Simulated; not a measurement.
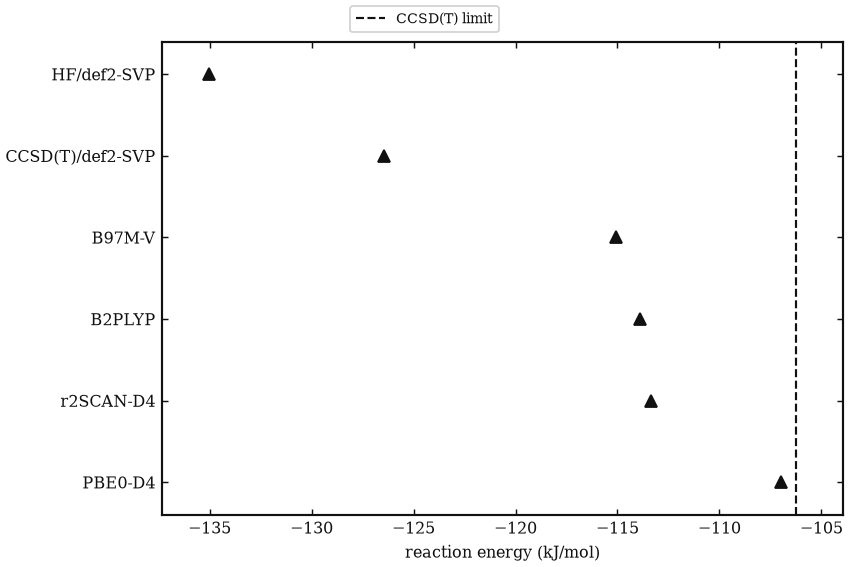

Electronic reaction energy of CH₅BFN (CB(N)F) + H₂O (O) → BNH₃OF (NB(O)F) + CH₄ (C) (SMILES in brackets) at several levels (functionals in def2-TZVPP unless a basis is named), isolated molecules at PBE0-D4 triple-zeta geometries, minima by their frequencies, no zero-point or thermal terms. The line is frozen-core CCSD(T) at the basis limit (MP2 extrapolated from triple and quadruple zeta, plus CCSD(T) less MP2 in a smaller set). B2PLYP holds a correlation term that converges slowly with the basis, so part of the distance to the limit is basis error. No dispersion term is added to B2PLYP. The distance of HF/def2-SVP and CCSD(T)/def2-SVP to the limit includes basis error.

> What do zero-point energy and temperature add?

Zero-point change 3.0 kJ/mol; at 298.15 K and 1 bar the CCSD(T) limit plus thermal terms gives an enthalpy of reaction of −104.8 and a free energy of −100.1 kJ/mol (harmonic PBE0-D4 modes, ideal gas).

> What range do the values span, the line included?

From −135.0 kJ/mol (HF/def2-SVP) to −106.2 kJ/mol (CCSD(T) limit).
